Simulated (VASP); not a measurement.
# CdTe (F-43m): a series in uniaxial stress along [001], part 2 of 2

Wanted: the response of CdTe to uniaxial stress along [001], as a table, with a fit that predicts a row left out.

VASP 6.6.1, plane waves and PAW; the level of theory is named at each step.

So far. Step 5 (Band edges, r2SCAN with spin-orbit coupling): The run ends at a pressure of 3.03 GPa.

## Step 6: All members

Runs beyond LDA use the data sets made with LDA; this shifts their levels slightly, and their total energies have another zero (at TB-mBJ, which has no energy functional, they mean nothing).

The other members went through these steps as far as the tables show, with the same cutoff and, step by step, the same mesh; 41 runs are not shown. The session took 6.3 core hours (wall time by ranks) on a shared machine.

| strain along the axis (%) | strain across the axis (%) | stress along the axis, tension positive (GPa) | energy above the unstrained row (meV/atom) | gap on the mesh, LDA (eV) |
| --- | --- | --- | --- | --- |
| -2.000 | 0.829 | -0.486 | 1.121 | 0.592 |
| -1.500 | 0.620 | -0.371 | 0.650 | 0.605 |
| -1.000 | 0.414 | -0.252 | 0.315 | 0.618 |
| -0.500 | 0.208 | -0.128 | 0.090 | 0.631 |
| 0 | 0.000 | -0.003 | 0.000 | 0.644 |
| 0.500 | -0.199 | 0.131 | 0.049 | 0.633 |
| 1.000 | -0.401 | 0.267 | 0.230 | 0.621 |
| 1.500 | -0.601 | 0.404 | 0.542 | 0.609 |
| 2.000 | -0.800 | 0.546 | 1.008 | 0.597 |

Slopes at zero strain, from cubics through all rows: strain ratio -0.407, stress over strain 26 GPa.

Band edges at TB-mBJ with spin-orbit coupling, counted from the valence-band top at Γ, spin-orbit pairs averaged, with one row partly withheld:

| strain along the axis (%) | gap (eV) | conduction band at Γ (eV) | Δ or X valley along z (eV) | Δ or X valley along x (eV) | L valley along [111] (eV) | L valley along [-111] (eV) | second valence level below the top (eV) | third valence level below the top (eV) |
| --- | --- | --- | --- | --- | --- | --- | --- | --- |
| -2.000 | 1.616 | 1.616 | 2.790 | 2.965 | 2.360 | 2.360 | 0.060 | 0.856 |
| -1.500 | 1.623 | 1.623 | 2.829 | 2.960 | 2.370 | 2.370 | 0.045 | 0.847 |
| -1.000 | 1.628 | 1.628 | 2.868 | 2.955 | 2.380 | 2.380 | 0.030 | 0.839 |
| -0.500 | 1.634 | 1.634 | 2.907 | 2.950 | 2.388 | 2.388 | 0.015 | 0.831 |
| 0 | 1.640 | 1.640 | 2.945 | 2.945 | 2.396 | 2.396 | 0.000 | 0.823 |
| 0.500 | ? | ? | 2.967 | 2.925 | 2.387 | 2.387 | 0.015 | 0.830 |
| 1.000 | 1.618 | 1.618 | 2.989 | 2.905 | 2.377 | 2.377 | 0.030 | 0.838 |
| 1.500 | 1.606 | 1.606 | 3.010 | 2.885 | 2.366 | 2.366 | 0.046 | 0.847 |
| 2.000 | 1.594 | 1.594 | 3.032 | 2.864 | 2.355 | 2.355 | 0.061 | 0.856 |

Conduction masses, in electron masses:

| strain along the axis (%) | conduction mass at Γ, along the axis | conduction mass at Γ, across it |
| --- | --- | --- |
| -2.000 | 0.140 | 0.138 |
| -1.500 | 0.139 | 0.138 |
| -1.000 | 0.139 | 0.138 |
| -0.500 | 0.139 | 0.138 |
| 0 | 0.139 | 0.139 |
| 0.500 | 0.138 | 0.139 |
| 1.000 | 0.138 | 0.138 |
| 1.500 | 0.137 | 0.139 |
| 2.000 | 0.137 | 0.139 |

Band edges at r2SCAN with spin-orbit coupling, counted from the valence-band top at Γ, spin-orbit pairs averaged:

| strain along the axis (%) | gap (eV) | conduction band at Γ (eV) | Δ or X valley along z (eV) | Δ or X valley along x (eV) | L valley along [111] (eV) | L valley along [-111] (eV) | second valence level below the top (eV) | third valence level below the top (eV) |
| --- | --- | --- | --- | --- | --- | --- | --- | --- |
| -2.000 | 1.071 | 1.071 | 2.394 | 2.545 | 1.957 | 1.957 | 0.064 | 0.875 |
| -1.500 | 1.077 | 1.077 | 2.435 | 2.544 | 1.968 | 1.968 | 0.048 | 0.865 |
| -1.000 | 1.083 | 1.083 | 2.471 | 2.543 | 1.977 | 1.977 | 0.033 | 0.856 |
| -0.500 | 1.089 | 1.089 | 2.506 | 2.541 | 1.986 | 1.986 | 0.016 | 0.847 |
| 0 | 1.094 | 1.094 | 2.539 | 2.539 | 1.994 | 1.994 | 0.000 | 0.839 |
| 0.500 | 1.083 | 1.083 | 2.557 | 2.522 | 1.984 | 1.984 | 0.016 | 0.847 |
| 1.000 | 1.071 | 1.071 | 2.572 | 2.505 | 1.973 | 1.973 | 0.033 | 0.856 |
| 1.500 | 1.058 | 1.058 | 2.587 | 2.486 | 1.961 | 1.961 | 0.049 | 0.865 |
| 2.000 | 1.046 | 1.046 | 2.603 | 2.468 | 1.948 | 1.948 | 0.065 | 0.875 |

Conduction masses, in electron masses:

| strain along the axis (%) | conduction mass at Γ, along the axis | conduction mass at Γ, across it |
| --- | --- | --- |
| -2.000 | 0.090 | 0.091 |
| -1.500 | 0.091 | 0.091 |
| -1.000 | 0.090 | 0.091 |
| -0.500 | 0.090 | 0.091 |
| 0 | 0.091 | 0.091 |
| 0.500 | 0.090 | 0.090 |
| 1.000 | 0.091 | 0.090 |
| 1.500 | 0.091 | 0.090 |
| 2.000 | 0.091 | 0.089 |

## Step 7: A fit to the known rows

The quantity to fit is the conduction level at Γ above the mean of the three top valence levels at TB-mBJ with spin-orbit coupling: 1.921, 1.920, 1.918, 1.916, 1.914, 1.907, 1.904, 1.900 eV in the rows shown.

A least-squares parabola through the 8 rows shown, with e the strain in %: E = − 7.18e-4 e² − 0.005337 e + 1.914 (eV), r.m.s. residual 1.0e-4 eV.

For the withheld row, e = 0.5, the fit gives 1.9107 eV.

## Step 8: The withheld row

The calculation gives 1.9107 eV, so the prediction is right to the last digit shown.

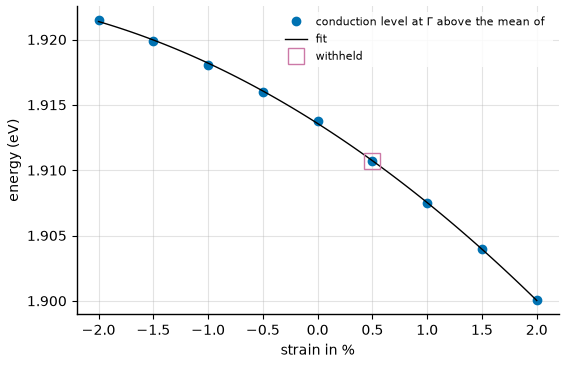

The rows, the fit and the withheld row.

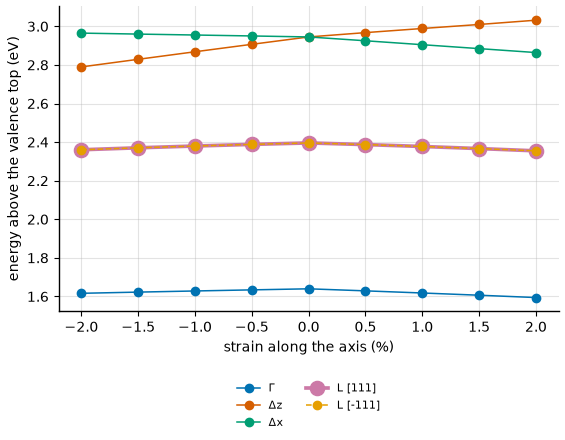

Conduction valleys at TB-mBJ with spin-orbit coupling.

## Step 9: Outcome

| Quantity | Value |
| --- | --- |
| Poisson ratio | 0.407 |
| Young's modulus along the axis | 26 GPa |
| gap of the unstrained cell, TB-mBJ with spin-orbit coupling | 1.64 eV |
| gap of the unstrained cell, r2SCAN with spin-orbit coupling | 1.09 eV |
| slope at zero strain of the conduction level at Γ above the mean of the three top valence levels, TB-mBJ with spin-orbit coupling | -5 meV per % |
| error of the predicted row | 0.0 meV |

In words: As a check, the curvature of the energy gives 26 GPa for the same modulus (energy per volume = E/2 × strain²), 1 % from the slope of the stress. At TB-mBJ with spin-orbit coupling the lowest conduction valley is Γ throughout, and the gap runs between 1.59 and 1.64 eV. At r2SCAN with spin-orbit coupling the lowest conduction valley is Γ throughout, and the gap runs between 1.05 and 1.09 eV. Hole masses are left out throughout, since the top bands are degenerate or cross in many series; of conduction masses, those of the Γ, L and (for Si and Ge under (001) strain) Δ valleys are kept where they change by under an eighth between rows. TB-mBJ is a potential fitted for gaps; it has no energy functional, so its total energies and forces mean nothing, and its bands tend to come out too narrow. r2SCAN opens gaps somewhat over GGA but leaves them below measured values as a rule. Δ or X levels are the lowest on their line, refined by a parabola unless they lie at X; the gap is read from all points sampled and can differ from the lowest valley by some meV, or by tens of meV where strain moves the valence top off Γ. Temperature, zero-point motion and excitons are left out.

Wall times in the study that this comes from, which may hold more runs than are used here (VASP, CdTe, 2 atoms, cutoff 450 eV), on shared hosts:

| run | level | k-mesh | hardware | runs | wall time |
| --- | --- | --- | --- | --- | --- |
| cell relaxation | LDA | 8×8×8 | 12 MPI ranks of Intel Xeon Platinum 8375C at 2.90GHz (Ice Lake) | 2 | 9.8 to 15 s each |
| relaxation of atoms | LDA | 8×8×8 | 3 MPI ranks of Intel Xeon Platinum 8375C at 2.90GHz (Ice Lake) | 25 | 11 to 23 s each |
| SCF and bands | TB-mBJ, spin-orbit | 7×7×7 | 3 MPI ranks of Intel Xeon Platinum 8375C at 2.90GHz (Ice Lake) | 9 | 3.6 to 7.8 min each |
| SCF and bands | r2SCAN, spin-orbit | 7×7×7 | 3 MPI ranks of Intel Xeon Platinum 8375C at 2.90GHz (Ice Lake) | 9 | 4.5 to 8 min each |

[Hosts, paths, dates, database ids (printed as entryN), source tags and the programs' standing remarks are cut or masked in the printed files.]

[In band tables of VASP the shares of atoms and orbitals are scaled to a sum of 1 inside the atoms' spheres.]
